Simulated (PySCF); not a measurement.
## NMR shielding calculation of C$_{5}$H$_{9}$NS

The run: NMR shielding calculation of C$_{5}$H$_{9}$NS. Method and program: GIAO PBE/pcSseg-1 NMR shielding, non-relativistic, IEF-PCM chloroform (PySCF 2.14.0).

The geometry comes from this level: GFN2-xTB. Figures and captions count atoms from 1; the log counts them from 0 in places.

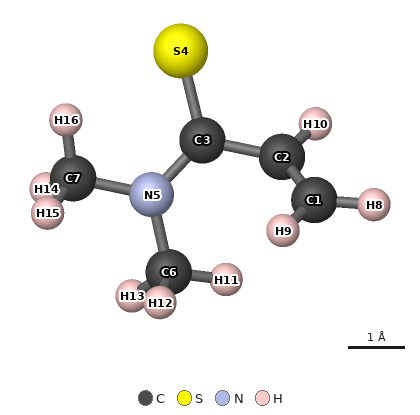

*The structure as given in the input (ball-and-stick view, seen at a tilt; atoms are numbered from 1 in the order of the input).*

Bond lengths as drawn: C–C 1.33 to 1.46 Å, C–H 1.08 to 1.09 Å, C–N 1.34 to 1.44 Å and C–S 1.66 Å.

**Input**
```
{"job": {"kind": "nmr", "xc": "PBE", "basis": "pcSseg-1", "solvent": "chloroform", "pop": false}, "charge": 0, "multiplicity": 1}
C      2.040869    -0.573007     1.304991
C      1.560805    -0.943191     0.124302
C      0.582985    -0.188044    -0.660163
S      1.028162     0.145411    -2.220230
N     -0.562757     0.243452    -0.118100
C     -1.058523    -0.191503     1.164074
C     -1.464318     1.099652    -0.847682
H      2.845404    -1.111619     1.775532
H      1.677136     0.296290     1.827463
H      2.000512    -1.777205    -0.405648
H     -0.472247    -1.026616     1.538930
H     -1.022456     0.625418     1.890457
H     -2.099043    -0.507335     1.056634
H     -2.351498     0.545323    -1.164650
H     -1.773956     1.929596    -0.210592
H     -0.956458     1.485496    -1.729329
```

The first line tells a small driver script what to run in PySCF; the rest is the geometry in Å.

Run on 1 CPU thread, shared host.

Launched with:
```bash
OMP_NUM_THREADS=1 python <driver script> task.json out
```

**What the program printed**
```
coarse grid: 13696 points
cycle   1  E = -648.1852094856  dE =  7.120e-01  |g| = 5.267e-01  |ddm| = 3.651e+00
cycle   2  E = -648.0576113547  dE =  1.276e-01  |g| = 8.908e-01  |ddm| = 1.469e+00
cycle   3  E = -648.2390902574  dE = -1.815e-01  |g| = 3.094e-01  |ddm| = 1.091e+00
cycle   4  E = -648.2637711578  dE = -2.468e-02  |g| = 6.270e-02  |ddm| = 3.942e-01
cycle   5  E = -648.2646538483  dE = -8.827e-04  |g| = 3.032e-02  |ddm| = 9.100e-02
cycle   6  E = -648.2648651880  dE = -2.113e-04  |g| = 9.525e-03  |ddm| = 3.433e-02
cycle   7  E = -648.2648849410  dE = -1.975e-05  |g| = 3.672e-03  |ddm| = 1.072e-02
cycle   8  E = -648.2648879598  dE = -3.019e-06  |g| = 9.491e-04  |ddm| = 3.380e-03
final grid: 127128 points
cycle   9  E = -648.3236196096  dE = -7.080e-06  |g| = 1.781e-02  |ddm| = 4.140e-02
cycle  10  E = -648.3232042595  dE =  4.154e-04  |g| = 4.099e-02  |ddm| = 6.359e-02
cycle  11  E = -648.3236873563  dE = -4.831e-04  |g| = 8.743e-03  |ddm| = 5.433e-02
cycle  12  E = -648.3237058997  dE = -1.854e-05  |g| = 1.356e-03  |ddm| = 7.540e-03
cycle  13  E = -648.3237064434  dE = -5.437e-07  |g| = 4.643e-04  |ddm| = 1.795e-03
cycle  14  E = -648.3237064975  dE = -5.410e-08  |g| = 8.699e-05  |ddm| = 5.026e-04
cycle  15  E = -648.3237064993  dE = -1.797e-09  |g| = 2.490e-05  |ddm| = 1.228e-04
cycle  16  E = -648.3237064994  dE = -1.262e-10  |g| = 8.288e-06  |ddm| = 3.166e-05
```

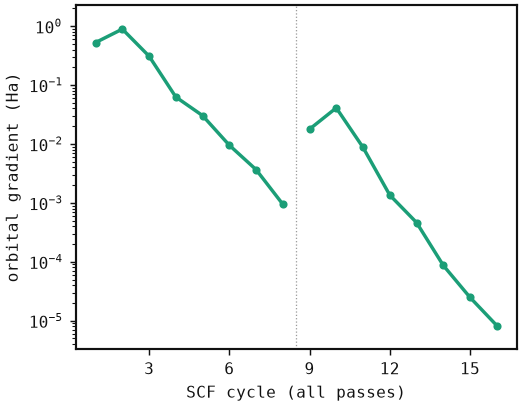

*Convergence of the self-consistent field: orbital gradient against the SCF cycle. The dotted line marks the change from a coarse to the final integration grid.*

The first 8 cycles use a coarse grid, the final grid takes over at cycle 9, and the field converges after 16 cycles in all.

```
converged SCF energy = -648.3237064994

GIAO shielding tensors (ppm)
atom      isotropic    diamagn.    paramagn.     s11        s22        s33       span
  0 C       62.836     255.051    -192.215    -35.113     57.957    165.665    200.778
  1 C       40.652     256.067    -215.415    -66.672     61.399    127.229    193.901
  2 C      -11.695     255.024    -266.718   -122.704    -12.019     99.639    222.343
  3 S      219.726    1058.970    -839.244   -166.963    174.004    652.136    819.099
  4 N       87.078     330.206    -243.129    -46.738    131.491    176.480    223.219
  5 C      138.900     248.586    -109.685    118.636    121.662    176.403     57.767
  6 C      141.056     246.514    -105.458    116.164    129.823    177.183     61.019
  7 H       26.115      28.413      -2.298     23.533     26.463     28.348      4.815
  8 H       26.431      32.681      -6.250     22.389     26.249     30.654      8.264
  9 H       24.801      30.557      -5.756     22.100     23.308     28.994      6.894
 10 H       27.298      31.722      -4.424     22.492     29.144     30.259      7.768
 11 H       28.240      30.591      -2.350     25.135     25.619     33.967      8.832
 12 H       28.541      29.986      -1.444     24.367     26.866     34.391     10.024
 13 H       28.843      29.100      -0.256     24.855     26.535     35.139     10.284
 14 H       28.701      29.417      -0.715     24.434     27.176     34.495     10.061
 15 H       25.927      30.116      -4.189     19.372     28.941     29.468     10.096
```

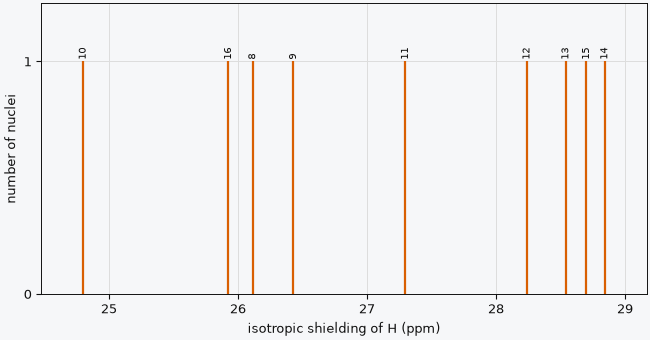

*Isotropic shieldings of the hydrogen nuclei in this fixed geometry, labelled by atom number; shielding grows to the right, so chemical shift grows to the left.*

The least shielded is H10 (24.8 ppm), the most shielded H14 (28.8 ppm).

**Results in brief**

```tsv
quantity	value
outcome	converged
total energy	−648.323706 hartree
HOMO	−4.93 eV
LUMO	−2.17 eV
dipole moment	6.17 D
isotropic shielding, C	−11.7 to 141.1 ppm
isotropic shielding, S	219.7 ppm
isotropic shielding, N	87.1 ppm
isotropic shielding, H	24.8 to 28.8 ppm
wall time	16 s
peak memory	0.73 GiB
```

Hardware: one thread of AMD EPYC 7B13. The machine was shared with other jobs.
